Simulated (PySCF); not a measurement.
## C₇H₅FO₂: a changed input and its effect

System: C₇H₅FO₂, SMILES C#CC1=COC(CF)=CO1.
Method of run 1: GIAO PBE0/pcSseg-1 NMR shielding, non-relativistic, gas phase (PySCF 2.14.0).

The geometry comes from this level: GFN2-xTB. Text and figures count atoms from 1; the logs count them from 0 in places.

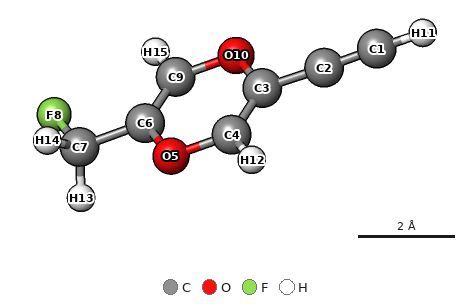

The structure (ball-and-stick view, seen at a tilt; atoms are numbered from 1 in the order of the input). Bond lengths as drawn: C–C 1.20 to 1.50 Å, C–F 1.37 Å, C–H 1.05 to 1.10 Å and C–O 1.38 to 1.40 Å.

The input, run 1:
```
{"job": {"kind": "nmr", "xc": "PBE0", "basis": "pcSseg-1"}, "charge": 0, "multiplicity": 1}
C      3.997703    -0.269520    -0.168814
C      2.797424    -0.234612    -0.158994
C      1.389456    -0.139596    -0.183251
C      0.602017    -1.024274     0.429095
O     -0.777891    -0.971771     0.432667
C     -1.267467     0.125302    -0.283239
C     -2.763767     0.164958    -0.263259
F     -3.239138     1.241226    -0.957259
C     -0.485126     1.003019    -0.891630
O      0.891370     0.951319    -0.898531
H      5.045183    -0.324503    -0.162333
H      0.983732    -1.865832     0.980493
H     -3.178879    -0.738314    -0.726932
H     -3.131596     0.245902     0.766910
H     -0.867435     1.844688    -1.442490
```

The first line tells a small driver script what to run in PySCF; the rest is the geometry in Å.

Launched with:
```bash
OMP_NUM_THREADS=1 python <driver script> task.json out
```

Hardware: 1 CPU thread, shared host.

Output (run 1):
```
coarse grid: 13960 points
cycle   1  E = -519.0758086432  dE =  1.932e+00  |g| = 7.548e-01  |ddm| = 3.953e+00
cycle   2  E = -518.9788229884  dE =  9.699e-02  |g| = 1.064e+00  |ddm| = 1.482e+00
cycle   3  E = -519.1702447510  dE = -1.914e-01  |g| = 1.643e-01  |ddm| = 9.389e-01
cycle   4  E = -519.1744695784  dE = -4.225e-03  |g| = 9.175e-02  |ddm| = 2.016e-01
cycle   5  E = -519.1763125376  dE = -1.843e-03  |g| = 2.014e-02  |ddm| = 8.641e-02
cycle   6  E = -519.1763988206  dE = -8.628e-05  |g| = 7.044e-03  |ddm| = 2.393e-02
cycle   7  E = -519.1764087481  dE = -9.928e-06  |g| = 1.669e-03  |ddm| = 6.891e-03
final grid: 139336 points
cycle   8  E = -519.2651306606  dE = -2.490e-05  |g| = 1.470e-02  |ddm| = 5.708e-02
cycle   9  E = -519.2650732404  dE =  5.742e-05  |g| = 2.344e-02  |ddm| = 2.504e-02
cycle  10  E = -519.2651683980  dE = -9.516e-05  |g| = 1.112e-03  |ddm| = 1.607e-02
cycle  11  E = -519.2651686224  dE = -2.244e-07  |g| = 4.655e-04  |ddm| = 1.088e-03
cycle  12  E = -519.2651686636  dE = -4.127e-08  |g| = 2.141e-04  |ddm| = 4.576e-04
cycle  13  E = -519.2651686749  dE = -1.126e-08  |g| = 4.331e-05  |ddm| = 1.702e-04
cycle  14  E = -519.2651686752  dE = -3.405e-10  |g| = 1.715e-05  |ddm| = 4.239e-05
converged SCF energy = -519.2651686752

GIAO shielding tensors (ppm)
atom      isotropic    diamagn.    paramagn.     s11        s22        s33       span
  0 C       93.759     258.963    -165.204     26.796     49.045    205.437    178.641
  1 C      107.315     245.620    -138.305      9.490     14.164    298.290    288.800
  2 C       57.666     256.940    -199.274    -22.506     88.762    106.741    129.247
  3 C       43.680     249.890    -206.210    -40.402     69.934    101.507    141.909
  4 O      212.741     398.342    -185.601    135.528    161.696    340.999    205.471
  5 C       48.699     259.758    -211.059    -30.043     73.240    102.900    132.943
  6 C      105.298     237.356    -132.058     78.140     80.878    156.876     78.736
  7 F      449.296     468.510     -19.214    426.704    439.980    481.205     54.501
  8 C       56.894     248.699    -191.805    -22.221     82.688    110.214    132.435
  9 O      227.381     396.129    -168.748    161.987    183.701    336.455    174.468
 10 H       28.853      33.362      -4.508     24.920     25.206     36.433     11.512
 11 H       25.620      30.062      -4.442     23.687     25.491     27.682      3.995
 12 H       26.738      25.902       0.836     23.415     26.847     29.950      6.535
 13 H       26.744      26.293       0.450     23.429     26.861     29.940      6.510
 14 H       25.878      30.315      -4.437     23.428     25.114     29.093      5.665
```

The input of run 2 differs as follows (lines with − go, lines with + come):
```diff
-"xc": "PBE0"
-"basis": "pcSseg-1"
+"xc": "LDA"
+"basis": "cc-pVDZ"
+"pop": false
+"scf": {"damp": 0.2
+"aux": "def2-qzvpp-jkfit"}
```

Predict how the results change.

The total energies belong to different models, so their difference says nothing on which is more stable or more accurate. The HOMO goes from −5.85 to −4.54 eV. The LUMO goes from −1.07 to −1.95 eV. The dipole moment goes from 1.68 to 1.43 D. Of all shieldings, the largest change is that of C9, by +14.6 ppm. The functional changes from PBE0 to LDA. The SCF takes 28 iterations against 14. The basis functions go from 195 to 165.

Output, shortened to warnings, some set-up lines, iterations and results (run 2):
```
[...]
cycle   1  E = -515.6334437653  dE =  1.698e+00  |g| = 8.003e-01  |ddm| = 8.943e+00
cycle   2  E = -515.5662892860  dE =  6.715e-02  |g| = 1.016e+00  |ddm| = 2.634e+00
cycle   3  E = -515.2504236435  dE =  3.159e-01  |g| = 1.567e+00  |ddm| = 3.243e+00
cycle   4  E = -513.2462179500  dE =  2.004e+00  |g| = 3.282e+00  |ddm| = 6.001e+00
cycle   5  E = -504.6153801093  dE =  8.631e+00  |g| = 6.065e+00  |ddm| = 1.216e+01
[... 18 lines ...]
cycle  24  E = -515.7609273087  dE = -7.842e-09  |g| = 4.377e-04  |ddm| = 1.245e-03
cycle  25  E = -515.7609273531  dE = -4.439e-08  |g| = 9.910e-05  |ddm| = 6.845e-04
cycle  26  E = -515.7609273549  dE = -1.790e-09  |g| = 4.725e-05  |ddm| = 1.821e-04
cycle  27  E = -515.7609273549  dE = -8.458e-11  |g| = 4.468e-05  |ddm| = 1.183e-04
cycle  28  E = -515.7609273554  dE = -4.469e-10  |g| = 9.989e-06  |ddm| = 6.303e-05
converged SCF energy = -515.7609273554

GIAO shielding tensors (ppm)
atom      isotropic    diamagn.    paramagn.     s11        s22        s33       span
  0 C      107.063     273.696    -166.633     48.790     70.644    201.754    152.964
  1 C      116.410     235.545    -119.134     30.790     33.654    284.787    253.998
  2 C       70.371     265.719    -195.349      4.503     95.219    111.389    106.886
  3 C       57.888     255.263    -197.375    -14.576     80.074    108.167    122.743
  4 O      208.504     395.433    -186.929    121.242    159.015    345.256    224.014
  5 C       60.127     258.622    -198.495     -5.502     79.789    106.094    111.596
  6 C      116.170     245.931    -129.760     86.232     91.834    170.446     84.214
  7 F      447.809     467.111     -19.302    412.736    450.128    480.562     67.826
  8 C       71.504     256.817    -185.313      2.906     94.183    117.421    114.515
  9 O      231.718     396.092    -164.373    167.098    184.913    343.143    176.045
 10 H       28.625      35.038      -6.413     25.218     25.555     35.103      9.885
 11 H       25.491      30.609      -5.118     24.008     24.885     27.580      3.571
 12 H       26.286      26.611      -0.325     23.346     26.280     29.233      5.887
 13 H       26.293      27.481      -1.188     23.364     26.294     29.221      5.857
 14 H       25.838      31.764      -5.926     23.770     24.512     29.233      5.463
```

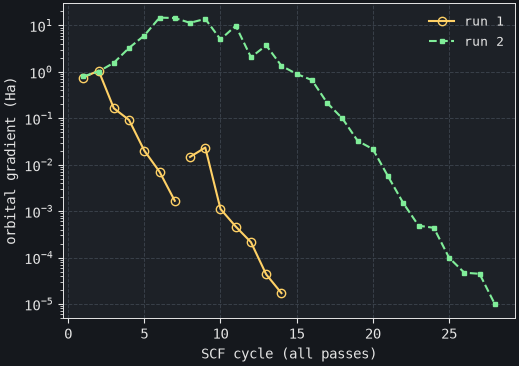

Convergence of the two runs: orbital gradient against the SCF cycle. A break in a curve parts two SCF passes (coarse and final grid). Run 1 takes 14 cycles in all, and run 2 takes 28.

The two runs side by side:

```csv
quantity,run 1,run 2
outcome,converged,converged
total energy (hartree),−519.265169,−515.760927
HOMO (eV),−5.85,−4.54
LUMO (eV),−1.07,−1.95
dipole moment (D),1.68,1.43
shielding of C1 (ppm),93.8,107.1
shielding of C2 (ppm),107.3,116.4
shielding of C3 (ppm),57.7,70.4
shielding of C4 (ppm),43.7,57.9
shielding of C6 (ppm),48.7,60.1
shielding of C7 (ppm),105.3,116.2
shielding of C9 (ppm),56.9,71.5
SCF iterations,14,28
basis functions,195,165
wall time (shared host),38 s,46 s
```

Hardware for the timed runs behind this: one thread of Arm Neoverse V1. The machines were shared with other jobs.
